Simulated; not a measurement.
# AsH3O: an energy map over two coordinates

How does the energy of AsH3O, SMILES O[AsH2] change over two coordinates at once? A grid of runs gives the map.

Program: an electronic-structure code. Level of theory: RKS SPW92 (LDA)/def2-TZVP. These are calculated values, not measurements.

## 1. The starting structure

5 atoms, charge 0, spin multiplicity 1.

Atoms are counted from 1 here; the program's logs count them from 0.

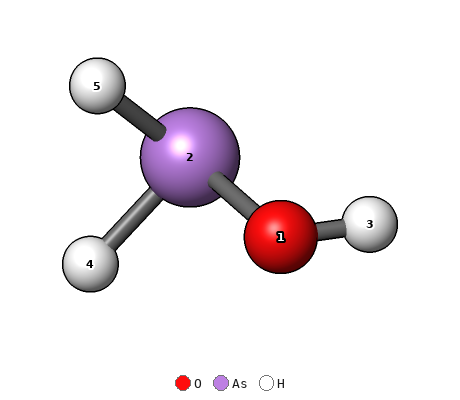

As it starts; oxygen red, arsenic purple, hydrogen white; atoms are numbered from 1 in the order of the file.

Coordinates:

| atom | x (Å) | y (Å) | z (Å) |
| --- | --- | --- | --- |
| O1 | 0.33491 | -0.69411 | 0.84577 |
| As2 | 0.01783 | 0.18013 | -0.73154 |
| H3 | 0.95159 | -1.41349 | 0.61216 |
| H4 | -1.51344 | 0.31247 | -0.54652 |
| H5 | 0.20910 | 1.61498 | -0.17987 |

This geometry comes from a loose relaxation at PBE in a small basis, which is not shown.

## 2. Relaxing the molecule

The input, input.yaml:

```yaml
crystal:
  periodic: [false, false, false]
  atoms:
    - { symbol: O, position_ang: [0.334911, -0.69411, 0.845773] }
    - { symbol: As, position_ang: [0.01783, 0.180135, -0.731541] }
    - { symbol: H, position_ang: [0.951585, -1.413486, 0.612156] }
    - { symbol: H, position_ang: [-1.513438, 0.312473, -0.546521] }
    - { symbol: H, position_ang: [0.209103, 1.614978, -0.179867] }
basis:
  gaussian: { orbitals: def2-TZVP }
hamiltonian:
  xc: lda
output:
  forces: true
relax:
  f_tol: 0.003
  max_steps: 120
```

The run is started by

```console
dft run input.yaml --threads 1 --pin off --max-ram 2560MiB --backend cpu --events-out ev --progress --plain --runs-dir out
```

The program printed (excerpt; [...] marks lines left out):

```text
Warning: RAYON_NUM_THREADS=1 ignored (pool sized by the plan → 1); use --threads N
[...]
Functional definition: SPW92
[...]
656 factors; their error is unknown
[...]
mean field -62833.16494543 eV, -2309.0762218958 hartree, gradient 4.1e-5 eV, S^2 0.000000; 0 other end points of the search recorded, 0 dependent functions left out
[...]
reference -62833.16497437 eV, -2309.0762229593 hartree; 22, 22 occupied and 75, 75 virtual orbitals, 656 factors
relax step   1: F+E_penalty+E_count = -62833.16494543 eV  Δ(F+E_penalty+E_count) = +0.000e0 eV  max|allowed force component| = 5.607e-1 eV/Å  Δτ_max = 0.0000 Å  (26 SCF iters, accepted)
[...]
relax step   4: F+E_penalty+E_count = -62833.17836028 eV  Δ(F+E_penalty+E_count) = -1.220e-3 eV  max|allowed force component| = 5.330e-2 eV/Å  Δτ_max = 0.0094 Å  (29 SCF iters, accepted)
[...]
relax step   5: F+E_penalty+E_count = -62833.17840864 eV  Δ(F+E_penalty+E_count) = -4.836e-5 eV  max|allowed force component| = 2.591e-3 eV/Å  Δτ_max = 0.0010 Å  (30 SCF iters, accepted)
656 factors; their error is unknown
[...]
mean field -62833.17840864 eV, -2309.0767166596 hartree, gradient 6.7e-5 eV, S^2 0.000000; 1 other end points of the search recorded, 0 dependent functions left out
[...]
reference -62833.17843758 eV, -2309.0767177230 hartree; 22, 22 occupied and 75, 75 virtual orbitals, 656 factors
Total energy: -62833.17843758 eV, -2309.0767177230 hartree
Atom 0 at     0.334107    -0.672185     0.818607 Å, force     0.002139    -0.002592     0.000030 eV/Å
Atom 1 at     0.019041     0.182263    -0.736193 Å, force    -0.000002     0.000498     0.000371 eV/Å
Atom 2 at     0.937713    -1.409353     0.620046 Å, force    -0.002208     0.002570     0.000135 eV/Å
Atom 3 at    -1.501055     0.300534    -0.534341 Å, force     0.000205    -0.000040    -0.000155 eV/Å
Atom 4 at     0.210185     1.598731    -0.168118 Å, force    -0.000133    -0.000437    -0.000381 eV/Å
Dipole moment:     0.108009    -0.083221    -0.207001 e Å
```

Wall time 6.6 s (1 thread of Arm Neoverse V1, shared host); peak memory 0.13 GiB.

Energy and force along the way:

| step | energy from step 1 (eV) | largest force component (eV/Å) |
| --- | --- | --- |
| 1 | 0.0000 | 0.5607 |
| 2 | -0.0093 | 0.3414 |
| 3 | -0.0122 | 0.1899 |
| 4 | -0.0134 | 0.0533 |
| 5 | -0.0135 | 0.0026 |

Bond lengths before and after, largest changes first:

| bond | before (Å) | after (Å) | change (Å) |
| --- | --- | --- | --- |
| O1–As2 | 1.831 | 1.802 | -0.029 |
| As2–H5 | 1.549 | 1.538 | -0.011 |
| As2–H4 | 1.548 | 1.538 | -0.010 |
| O1–H3 | 0.976 | 0.973 | -0.003 |

## 3. Plan of the scan

The axes are (1) umbrella angle at As2 (between each of its bonds and their common axis; 90 is planar): 15 values from 45.5 to 134.5 °; (2) change of the bonds As2–O1, As2–H4, As2–H5, all alike: 15 values from −0.179 to 0.276 Å.

Nothing else is relaxed (all other coordinates rigid). Energies count from the relaxed molecule at the same level. Points are written as (first, second).

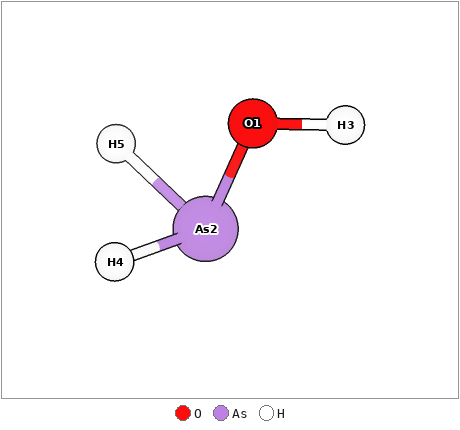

The geometry at (128.2°, −0.179 Å).

Below, 3 of the grid's runs; all are launched alike.

## 4. The run at (121.8°, −0.016 Å)

The input, input.yaml:

```yaml
crystal:
  periodic: [false, false, false]
  atoms:
    - { symbol: O, position_ang: [0.344886, -0.679384, 0.793754] }
    - { symbol: As, position_ang: [0.019041, 0.182263, -0.736193] }
    - { symbol: H, position_ang: [0.948516, -1.413187, 0.583168] }
    - { symbol: H, position_ang: [-1.488014, 0.293499, -0.554878] }
    - { symbol: H, position_ang: [0.219144, 1.588599, -0.189529] }
basis:
  gaussian: { orbitals: def2-TZVP }
hamiltonian:
  xc: lda
output:
  forces: true
```

The run is started by

```console
dft run input.yaml --threads 1 --pin off --max-ram 2560MiB --backend cpu --events-out ev --progress --plain --runs-dir out
```

The program printed (excerpt; [...] marks lines left out):

```text
Warning: RAYON_NUM_THREADS=1 ignored (pool sized by the plan → 1); use --threads N
[...]
Functional definition: SPW92
[...]
656 factors; their error is unknown
[...]
mean field -62833.16964397 eV, -2309.0763945639 hartree, gradient 5.9e-6 eV, S^2 0.000000; 0 other end points of the search recorded, 0 dependent functions left out
[...]
reference -62833.16967281 eV, -2309.0763956236 hartree; 22, 22 occupied and 75, 75 virtual orbitals, 656 factors
Total energy: -62833.16967281 eV, -2309.0763956236 hartree
Atom 0 at     0.344886    -0.679384     0.793754 Å, force     0.044960    -0.144838     0.304361 eV/Å
Atom 1 at     0.019041     0.182263    -0.736193 Å, force     0.216857    -0.128202    -0.556284 eV/Å
Atom 2 at     0.948516    -1.413187     0.583168 Å, force    -0.011285     0.009422     0.017862 eV/Å
Atom 3 at    -1.488014     0.293499    -0.554878 Å, force    -0.256099     0.032630     0.089100 eV/Å
Atom 4 at     0.219144     1.588599    -0.189529 Å, force     0.005568     0.230988     0.144962 eV/Å
Dipole moment:     0.103917    -0.082003    -0.192202 e Å
```

It took 1 s on 1 thread of Arm Neoverse V1, shared host; peak memory 0.099 GiB.

On the map this point reads 0.8 kJ/mol.

## 5. The run at (128.2°, −0.179 Å)

The input, input.yaml:

```yaml
crystal:
  periodic: [false, false, false]
  atoms:
    - { symbol: O, position_ang: [0.206316, -0.479682, 0.733663] }
    - { symbol: As, position_ang: [0.019041, 0.182263, -0.736193] }
    - { symbol: H, position_ang: [0.806418, -1.23866, 0.628717] }
    - { symbol: H, position_ang: [-1.297676, 0.326072, -0.432158] }
    - { symbol: H, position_ang: [0.111797, 1.395351, -0.130506] }
basis:
  gaussian: { orbitals: def2-TZVP }
hamiltonian:
  xc: lda
output:
  forces: true
```

The run is started by

```console
dft run input.yaml --threads 1 --pin off --max-ram 2560MiB --backend cpu --events-out ev --progress --plain --runs-dir out
```

The program printed (excerpt; [...] marks lines left out):

```text
Warning: RAYON_NUM_THREADS=1 ignored (pool sized by the plan → 1); use --threads N
[...]
Functional definition: SPW92
[...]
656 factors; their error is unknown
[...]
mean field -62831.61729783 eV, -2309.0193468955 hartree, gradient 3.0e-5 eV, S^2 0.000000; 0 other end points of the search recorded, 0 dependent functions left out
[...]
reference -62831.61732482 eV, -2309.0193478873 hartree; 22, 22 occupied and 75, 75 virtual orbitals, 656 factors
Total energy: -62831.61732482 eV, -2309.0193478873 hartree
Atom 0 at     0.206316    -0.479682     0.733663 Å, force     1.984065    -4.298303     5.965710 eV/Å
Atom 1 at     0.019041     0.182263    -0.736193 Å, force     2.166412    -0.679211    -7.706224 eV/Å
Atom 2 at     0.806418    -1.238660     0.628717 Å, force    -0.063323    -0.102869     0.656927 eV/Å
Atom 3 at    -1.297676     0.326072    -0.432158 Å, force    -4.836475     0.422268    -0.055531 eV/Å
Atom 4 at     0.111797     1.395351    -0.130506 Å, force     0.749321     4.658114     1.139118 eV/Å
Dipole moment:     0.129934    -0.148161    -0.079209 e Å
```

Run time: 1.1 s. Hardware: 1 thread of Arm Neoverse V1, shared host; peak memory 0.099 GiB.

On the map this point reads 151 kJ/mol.

## 6. Point (121.8°, −0.049 Å)

The input, input.yaml:

```yaml
crystal:
  periodic: [false, false, false]
  atoms:
    - { symbol: O, position_ang: [0.338865, -0.663462, 0.765483] }
    - { symbol: As, position_ang: [0.019041, 0.182263, -0.736193] }
    - { symbol: H, position_ang: [0.942495, -1.397266, 0.554897] }
    - { symbol: H, position_ang: [-1.455338, 0.291087, -0.558809] }
    - { symbol: H, position_ang: [0.214805, 1.558108, -0.201381] }
basis:
  gaussian: { orbitals: def2-TZVP }
hamiltonian:
  xc: lda
output:
  forces: true
```

The run is started by

```console
dft run input.yaml --threads 1 --pin off --max-ram 2560MiB --backend cpu --events-out ev --progress --plain --runs-dir out
```

The program printed (excerpt; [...] marks lines left out):

```text
Warning: RAYON_NUM_THREADS=1 ignored (pool sized by the plan → 1); use --threads N
[...]
Functional definition: SPW92
[...]
656 factors; their error is unknown
[...]
mean field -62833.10522241 eV, -2309.0740271151 hartree, gradient 6.8e-5 eV, S^2 0.000000; 0 other end points of the search recorded, 0 dependent functions left out
[...]
reference -62833.10525101 eV, -2309.0740281660 hartree; 22, 22 occupied and 75, 75 virtual orbitals, 656 factors
Total energy: -62833.10525101 eV, -2309.0740281660 hartree
Atom 0 at     0.338865    -0.663462     0.765483 Å, force     0.279632    -0.647029     0.988211 eV/Å
Atom 1 at     0.019041     0.182263    -0.736193 Å, force     0.529448    -0.259350    -1.551010 eV/Å
Atom 2 at     0.942495    -1.397266     0.554897 Å, force    -0.024019     0.003409     0.098052 eV/Å
Atom 3 at    -1.455338     0.291087    -0.558809 Å, force    -0.886206     0.077129     0.126804 eV/Å
Atom 4 at     0.214805     1.558108    -0.201381 Å, force     0.101144     0.825841     0.337942 eV/Å
Dipole moment:     0.103377    -0.088591    -0.166315 e Å
```

Run time: 1.1 s. Hardware: 1 thread of Arm Neoverse V1, shared host; peak memory 0.099 GiB.

That is 7 kJ/mol from the zero.

## 7. The map

225 points were computed. Energies in kJ/mol, from the relaxed molecule at the same level:

```tsv
change of the bonds As2–O1, As2–H4, As2–H5, all alike (Å) ↓, umbrella angle at As2 (between each of its bonds and their common axis; 90 is planar) (°) →	45.5	51.8	58.2	64.6	70.9	77.3	83.6	90.0	96.4	102.7	109.1	115.4	121.8	128.2	134.5
0.276	184	144	133	149	188	251	332	415	359	275	207	161	138	141	170
0.244	162	120	108	124	165	230	312	386	336	253	183	137	113	117	147
0.211	142	98	85	101	143	209	291	357	313	231	160	113	89	93	126
0.179	125	78	64	80	123	190	271	329	291	210	139	91	67	72	107
0.146	109	60	44	61	104	171	251	303	268	191	120	71	47	53	91
0.114	98	45	28	44	88	156	233	279	248	174	103	54	31	38	78
0.081	90	33	15	31	75	142	216	258	229	158	88	39	16	25	69
0.049	86	26	6	21	65	132	202	240	213	146	77	28	7	17	64
0.016	87	24	2	16	59	125	192	226	201	137	70	22	1	14	64
−0.016	95	27	3	16	58	122	186	217	193	133	67	20	1	16	70
−0.049	109	37	10	21	63	125	185	213	191	134	71	25	7	25	83
−0.081	131	54	25	34	74	134	191	217	196	142	80	36	20	41	104
−0.114	164	81	48	56	94	151	204	228	209	157	99	57	43	67	134
−0.146	206	118	81	87	123	177	227	249	231	182	126	86	75	102	175
−0.179	262	168	127	130	164	215	262	282	265	218	165	128	119	151	229
```

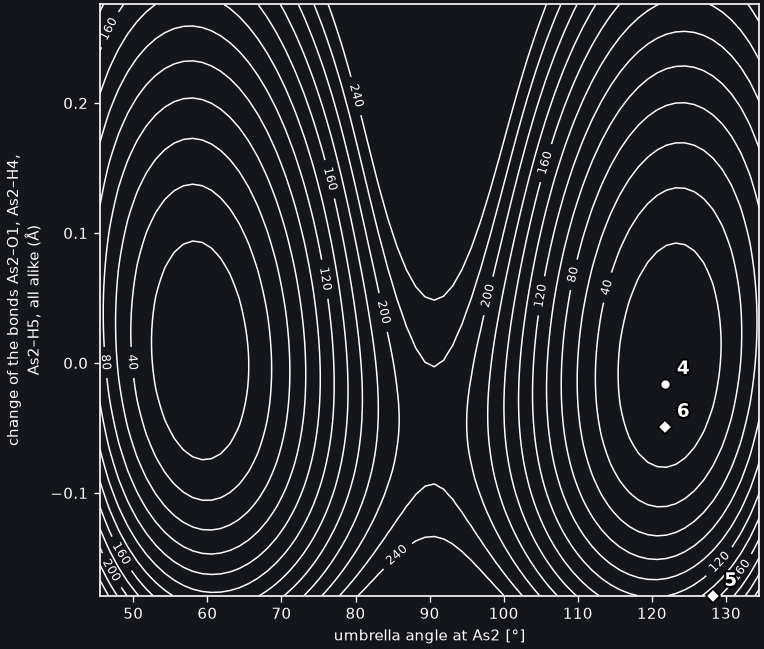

The map; numbers mark the steps of this session that print a point's run. The picture shows contour lines labelled in kJ/mol. Between grid points the surface is interpolated.

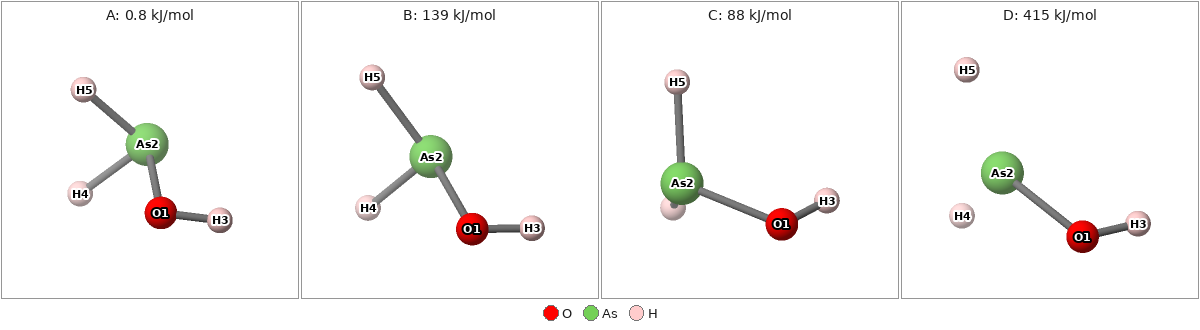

Structures on the grid, at one scale: A at (121.8°, −0.016 Å); B at (109.1°, 0.179 Å); C at (70.9°, 0.114 Å); D at (90.0°, 0.276 Å).

On the same grid, largest force on an atom (eV/Å):

| change of the bonds As2–O1, As2–H4, As2–H5, all alike (Å) ↓, umbrella angle at As2 (between each of its bonds and their common axis; 90 is planar) (°) → | 45.5 | 51.8 | 58.2 | 64.6 | 70.9 | 77.3 | 83.6 | 90.0 | 96.4 | 102.7 | 109.1 | 115.4 | 121.8 | 128.2 | 134.5 |
| --- | --- | --- | --- | --- | --- | --- | --- | --- | --- | --- | --- | --- | --- | --- | --- |
| 0.276 | 7.1 | 6.0 | 4.3 | 3.3 | 3.4 | 3.4 | 3.9 | 3.4 | 4.0 | 3.1 | 3.1 | 3.1 | 3.8 | 5.5 | 6.7 |
| 0.244 | 6.9 | 5.8 | 4.1 | 3.2 | 3.3 | 3.3 | 3.9 | 3.4 | 3.9 | 3.0 | 3.0 | 3.0 | 3.6 | 5.3 | 6.5 |
| 0.211 | 6.6 | 5.5 | 3.8 | 3.1 | 3.2 | 3.2 | 3.9 | 3.2 | 3.7 | 3.0 | 2.9 | 2.8 | 3.3 | 5.0 | 6.2 |
| 0.179 | 6.2 | 5.1 | 3.4 | 2.9 | 3.0 | 3.1 | 3.7 | 3.1 | 3.5 | 3.0 | 2.8 | 2.7 | 3.0 | 4.7 | 5.8 |
| 0.146 | 5.7 | 4.6 | 3.0 | 2.6 | 2.8 | 3.0 | 3.6 | 2.8 | 3.3 | 3.2 | 2.6 | 2.4 | 2.6 | 4.3 | 5.3 |
| 0.114 | 5.1 | 4.1 | 2.5 | 2.4 | 2.6 | 3.2 | 3.4 | 2.6 | 3.1 | 3.3 | 2.3 | 2.1 | 2.2 | 3.8 | 4.8 |
| 0.081 | 4.4 | 3.5 | 1.9 | 2.0 | 2.3 | 3.4 | 3.3 | 2.2 | 2.9 | 3.4 | 2.1 | 1.8 | 1.6 | 3.2 | 4.1 |
| 0.049 | 3.6 | 2.7 | 1.3 | 1.6 | 2.4 | 3.6 | 3.2 | 1.8 | 2.8 | 3.6 | 2.5 | 1.4 | 1.0 | 2.4 | 3.3 |
| 0.016 | 2.6 | 1.8 | 0.5 | 1.4 | 2.9 | 3.8 | 3.2 | 1.3 | 2.8 | 3.7 | 2.9 | 1.4 | 0.4 | 1.6 | 2.4 |
| −0.016 | 2.7 | 1.2 | 0.6 | 2.1 | 3.4 | 4.1 | 3.2 | 1.0 | 2.9 | 4.0 | 3.4 | 2.1 | 0.6 | 1.1 | 2.5 |
| −0.049 | 3.7 | 2.1 | 1.7 | 3.0 | 4.1 | 4.5 | 3.4 | 1.2 | 3.0 | 4.3 | 4.0 | 2.9 | 1.7 | 2.0 | 3.4 |
| −0.081 | 4.8 | 3.1 | 2.9 | 4.0 | 4.9 | 5.0 | 3.6 | 1.5 | 3.2 | 4.7 | 4.7 | 3.9 | 2.9 | 3.0 | 4.5 |
| −0.114 | 6.1 | 4.4 | 4.4 | 5.3 | 5.9 | 5.6 | 3.9 | 2.3 | 3.5 | 5.2 | 5.6 | 5.0 | 4.3 | 4.3 | 5.8 |
| −0.146 | 7.7 | 5.9 | 6.2 | 6.7 | 7.0 | 6.4 | 4.4 | 3.6 | 4.0 | 5.9 | 6.6 | 6.4 | 5.9 | 5.8 | 7.4 |
| −0.179 | 9.6 | 8.2 | 8.3 | 8.5 | 8.3 | 7.3 | 5.3 | 5.3 | 5.6 | 6.7 | 7.8 | 8.0 | 7.9 | 8.0 | 9.3 |

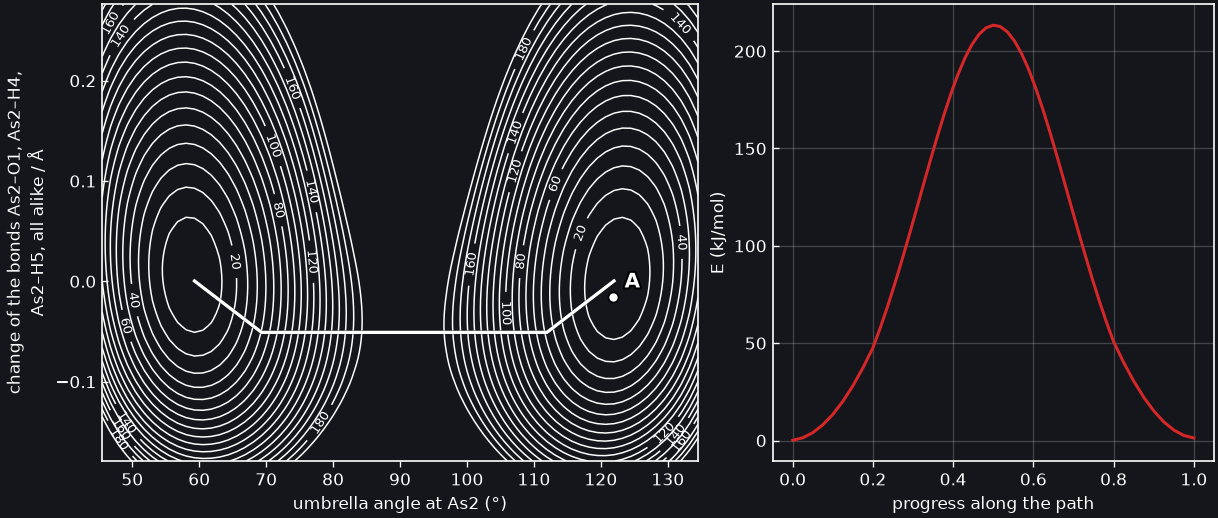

The easiest path on the interpolated surface, from its minimum near A. The picture shows contour lines labelled in kJ/mol, a line along the lowest path, the energy along the path at the right. Between grid points the surface is interpolated.

## 8. Results

| quantity | value |
| --- | --- |
| lowest point | (121.8°, −0.016 Å), 0.8 kJ/mol |
| highest computed point | (90.0°, 0.276 Å), 414 kJ/mol above the lowest |
| largest force on an atom (eV/Å) | 0.4 at (121.8°, 0.016 Å) to 9.6 at (45.5°, −0.179 Å); 0.6 at the lowest point |
| time for the whole task | 4.2 min on 1 thread, shared host |

The lowest computed point is at (121.8°, −0.016 Å), 0.8 kJ/mol from the relaxed molecule at the same level; the map holds 2 wells of about this depth. The grid is coarse, so the true minimum lies between grid points and may sit elsewhere than the lowest one. No other kind of well shows on this grid. The highest computed point, (90.0°, 0.276 Å), lies 414 kJ/mol above the lowest. On the interpolated surface the easiest way out of the lowest well to the well at (58.2°, 0.016 Å) passes a barrier of about 210 kJ/mol. Round the minimum the valley is somewhat tilted: raising the first coordinate shifts the best value of the second coordinate upwards (coupling k₁₂/√(k₁₁k₂₂) about −0.1). Between some neighbouring points the energy changes steeply; a change of electronic state there was not ruled out.
